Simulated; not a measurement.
## Single-point calculation, with input and output: K$_{2}$Ta

The run: single-point calculation of K$_{2}$Ta (6 atoms in the cell). Method and program: DFT PBE, scalar-relativistic, plane waves, PAW, no spin polarisation.

The structure was made by swapping elements on the sites of another compound; it need not be a known phase. It belongs to a series of runs on one base structure; here: Cu2Sb type (P4/nmm, No. 129). Figures and captions count atoms from 1; the log counts them from 0 in places.

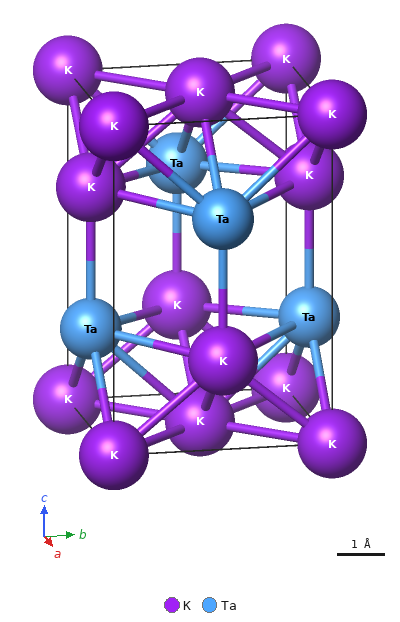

Fig. 1: The input geometry (ball-and-stick view of the cell of the calculation, seen slightly off an axis).

### Input
```yaml
crystal:
  lattice:
    - [4.7781983704, 0.0, 0.0]
    - [0.0, 4.7781983704, 0.0]
    - [0.0, 0.0, 7.2905827341]
  atoms:
    - { symbol: K, position: [0.0, 0.0, 0.0] }
    - { symbol: K, position: [0.5, 0.5, 0.0] }
    - { symbol: K, position: [0.0, 0.5, 0.27] }
    - { symbol: K, position: [0.5, 0.0, 0.73] }
    - { symbol: Ta, position: [0.0, 0.5, 0.7] }
    - { symbol: Ta, position: [0.5, 0.0, 0.3] }
basis:
  ecutwfc: 420
kpoints:
  mp_grid: { grid: [4, 4, 4] }
hamiltonian:
  xc: pbe
scf:
  occupations: { method: gaussian, width: 0.1 }
  lower_state_search: "off"
output:
  forces: true
  stress: true
  eigenvalues: true
```

Run on 1 thread of Arm Neoverse V1, 24 GiB of memory available, shared host.

Launched with:
```bash
dft run input.yaml --threads 1 --pin off --max-ram 2560MiB --backend cpu --events-out ev --progress --plain --runs-dir out
```

### Log
```
Engine: dft, aarch64-unknown-linux-gnu
Pseudopotentials: kind: paw
Pseudopotential: K, paw, valence charge 9, recommended cutoff 420 eV (normal), K.paw
Pseudopotential: Ta, paw, valence charge 13, recommended cutoff 420 eV (normal), Ta.paw
Functional definition: PBE
  parameter kappa = 0.804
  parameter beta = 0.06672455060314922
  exchange = pbe_x(kappa = kappa, mu = beta*pi^2/3)
  correlation = pbe_c(beta = beta)
Crystal: 6 atoms, lattice volume = 166.453 Å³
Basis set: ecut = 420 eV, 3233 PW (Γ), exchange–correlation on 64×64×100 points (8 copies of the dense FFT grid, shifted against one another)
Bands: 38, of which v1, the nominal top of the filled ones, is band 31 counted from 1 (30 counted from 0)
Symmetry: 16 space group operations
Space group: P4/nmm (ITA 129), of the structure as read, at distance tolerance 5.5e-5 Å
k-points: 18 of 64
Non-local potential: K, projectors of the file, l = 0: 3, l = 1: 2, l = 2: 2
Non-local potential: Ta, projectors of the file, l = 0: 3, l = 1: 2, l = 2: 2, l = 3: 1
PAW form: soft (Blöchl's): semilocal exchange-correlation on the pseudo side does not see the compensation charge
PAW one-centre angular grid: K, 110 points (default); XC on 64 Gauss nodes
PAW one-centre angular grid: Ta, 590 points (default); XC on 64 Gauss nodes
Initial density: superposition of atomic densities (neutral atoms: chi_scale 0, normalization atom), corrected by the library's trained network
Initial wavefunctions: pseudopotential atomic-orbital guess
Functional: x = pbe(κ = 0.804, μ = 0.2195149727645171), c = pbe(β = 0.06672455060314922)
SCF iter   1: F=—  HF=-25999.630898 eV  |F-HF|=—  |Δ(HF+E_count)|=         —  Δρ=1.06e-2  dr2=2.56e-1  ethr=1.77e-3  ⟨swp⟩=6.2  Hψ=2896  notcnv=0
preconditioner: auto → Kerker (q_TF=auto, 2.314 Å⁻¹)  [metal: Δε(μ)=0.033 eV  Ē_g=10.199 eV  σ=0.100 eV  W_gap=0.18  n_scr=36 (ndim 8)  ℏωp=17.7 eV  f_vac=0.000  D(μ)=16.71/eV (n_scr^D=220)]
SCF iter   2: F=—  HF=-25999.599268 eV  |F-HF|=—  |Δ(HF+E_count)|=   3.16e-2  Δρ=3.95e-3  dr2=4.10e-2  ethr=4.13e-4  ⟨swp⟩=1.4  Hψ=840  notcnv=0
SCF iter   3: F=—  HF=-25999.593343 eV  |F-HF|=—  |Δ(HF+E_count)|=   5.93e-3  Δρ=1.35e-3  dr2=6.48e-3  ethr=6.62e-5  ⟨swp⟩=2.0  Hψ=776  notcnv=0
SCF iter   4: F=—  HF=-25999.592411 eV  |F-HF|=—  |Δ(HF+E_count)|=   9.31e-4  Δρ=4.00e-4  dr2=6.31e-4  ethr=1.04e-5  ⟨swp⟩=2.0  Hψ=804  notcnv=0
SCF iter   5: F=—  HF=-25999.592353 eV  |F-HF|=—  |Δ(HF+E_count)|=   5.86e-5  Δρ=1.22e-4  dr2=4.67e-5  ethr=1.02e-6  ⟨swp⟩=1.9  Hψ=754  notcnv=0
SCF iter   6: F=—  HF=-25999.592236 eV  |F-HF|=—  |Δ(HF+E_count)|=   1.17e-4  Δρ=2.79e-5  dr2=1.67e-6  ethr=7.52e-8  ⟨swp⟩=2.0  Hψ=822  notcnv=0
SCF iter   7: F=-25999.592236 eV  HF=-25999.592236 eV  |F-HF|=1.06e-8  |Δ(HF+E_count)|=   4.10e-7  Δρ=6.83e-6  dr2=8.19e-8  ethr=1.61e-10  ⟨swp⟩=4.0  Hψ=2906  notcnv=0
SCF 1 converged in 7 iterations: F = -25999.592236 eV  dr2 = 8.19e-8
  greatest PAW one-centre occupation: 0.999 electrons in one spin orbital (limit 2), on the Ta atom at site 5 (counted from 0), in its partial waves of l = 0
SCF converged after 7 iterations
Free energy (F): -25999.592236 eV
Harris-Foulkes:  -25999.592236 eV  (|F-HF|=1.06e-8)
Internal energy: -25999.511329 eV  (E = F + TS)
E sigma→0 (E₀):  -25999.551783 eV
Entropy (-TS):   -0.080908 eV (-13.485 meV/atom)
Fermi energy:    8.649138 eV
--- Per-component energies (eV) ---
  E_band       = -768.189255
  E_kinetic    = 1751.313683
  E_local      = -3918.673695  (includes V_loc(G=0)·N_el)
  E_nonlocal   = 87.034860
  E_hartree    = 1356.119193
  E_xc         = -971.817084
  E_vxc        = -1060.417920  (∫ρ·V_xc dr)
  E_paw        = -19920.166313  (= ΣΔE_a)
  E_vpaw       = -339.679136  (= ΣTr[D̂ρ^β])
  E_aug_tail   = 0.000291  (compensation charges beyond the density's cutoff)
  E_ewald      = -4383.322264
  E_smearing   = -0.080908  (= −TS)
  E_closure    = 0.000000  (closes the sum)
  Σ components = -25999.592236   (vs F -25999.592236, Δ=0.00e0)
--- Forces (eV/Å), atoms counted from 1 ---
  atom   1  K      0.00000000     0.00000000    -0.00000000
  atom   2  K      0.00000000     0.00000000     0.00000000
  atom   3  K      0.00000000     0.00000000     0.67142493
  atom   4  K      0.00000000     0.00000000    -0.67142493
  atom   5  Ta     0.00000000     0.00000000    -1.75481021
  atom   6  Ta     0.00000000     0.00000000     1.75481021
  max |Σ_I F_I| component: 0.00e0 eV/Å
--- Stress (GPa, compression-positive) ---
        7.823268       0.000000       0.000000
        0.000000       7.823268       0.000000
        0.000000       0.000000       9.949904
  P = ⅓ Tr σ = 8.5321 GPa (85.321 kbar)
--- Band table (eV; the first three rows and the last of 18) ---
  k-point 0: bands = ["-59.6887", "-59.6886", "-26.1971", "-26.1971", "-26.1947", "-26.1947", "-26.1562", "-26.1503", "-22.6554", "-22.4080", "-22.2763", "-22.1851", "-6.6725", "-6.6725", "-6.5078", "-6.0742", "-6.0742", "-6.0334", "-5.9648", "-5.6390", "-5.6024", "-5.6024", "-5.5656", "-5.5656", "4.5227", "6.7053", "7.4846", "7.7374", "7.9222", "8.2746", "8.5560", "8.6439", "8.6439", "8.8959", "8.9714", "8.9714", "9.5066", "12.2053"]
  k-point 1: bands = ["-59.6887", "-59.6886", "-26.1970", "-26.1970", "-26.1948", "-26.1948", "-26.1554", "-26.1512", "-22.6534", "-22.4080", "-22.2778", "-22.1855", "-6.6725", "-6.6725", "-6.5024", "-6.0783", "-6.0783", "-6.0336", "-5.9522", "-5.6658", "-5.5961", "-5.5961", "-5.5671", "-5.5671", "4.7614", "6.2841", "7.6191", "7.8917", "8.0964", "8.3519", "8.3779", "8.4873", "8.4873", "8.7883", "9.1799", "9.1799", "9.5970", "11.4261"]
  k-point 2: bands = ["-59.6887", "-59.6886", "-26.1969", "-26.1969", "-26.1948", "-26.1948", "-26.1537", "-26.1530", "-22.6514", "-22.4080", "-22.2792", "-22.1858", "-6.6725", "-6.6725", "-6.4970", "-6.0824", "-6.0824", "-6.0338", "-5.9361", "-5.6961", "-5.5889", "-5.5889", "-5.5697", "-5.5697", "5.2433", "5.6503", "7.9139", "8.0130", "8.0405", "8.3805", "8.3930", "8.3930", "8.5407", "8.5700", "9.3317", "9.3317", "9.7032", "10.5921"]
  k-point 17: bands = ["-59.6886", "-59.6886", "-26.1993", "-26.1993", "-26.1977", "-26.1977", "-26.1519", "-26.1519", "-22.4854", "-22.4854", "-22.2750", "-22.2750", "-6.8483", "-6.8483", "-6.5251", "-6.5251", "-5.8638", "-5.8638", "-5.7302", "-5.7302", "-5.6403", "-5.6403", "-5.4481", "-5.4481", "6.8058", "6.8058", "8.0047", "8.0047", "8.3578", "8.3578", "8.4582", "8.4582", "9.1324", "9.1324", "9.5328", "9.5328", "10.2222", "10.2222"]
```

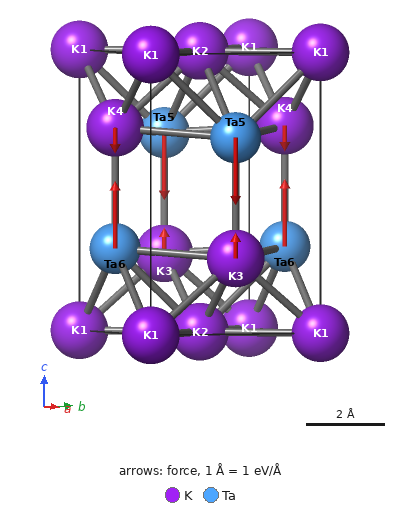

Fig. 2: Forces on the atoms as red arrows (ball-and-stick view of the cell of the calculation, seen at an oblique angle; atoms are numbered from 1 in the order of the input). The largest act on Ta5, Ta6 (1.75 eV/Å); K3, K4 (0.67 eV/Å). The geometry is not a stationary point of this energy.

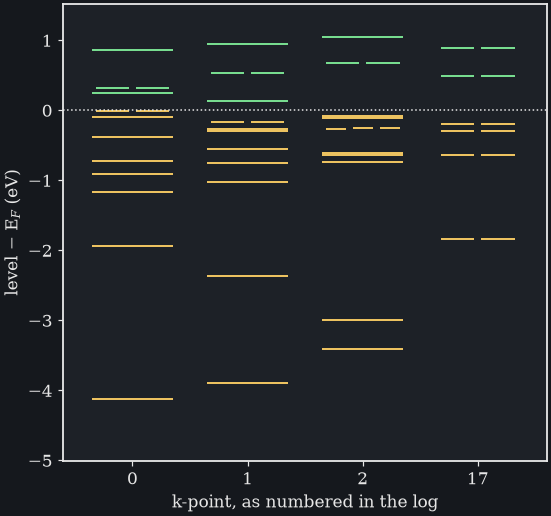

Fig. 3: Kohn–Sham levels near the Fermi level (dotted) at the few k-points that the log prints; levels within 0.02 eV of each other stand side by side. The system is metallic on the full mesh.

### Summary

```tsv
quantity	value
outcome	converged
space group (tolerance 0.01 Å)	P4/nmm (129)
electrons treated	62
free energy	−25999.5922 eV
Fermi energy	8.649 eV
gap on the k-point mesh	none (metallic)
pressure	8.53 GPa
largest force (length of the vector)	1.755 eV/Å
wall time	5.6 s
peak memory	0.38 GiB
```

Spin–orbit coupling is left out, which matters for Ta. The cell is under a pressure of 8.5 GPa at this level, so it is not at its equilibrium volume.
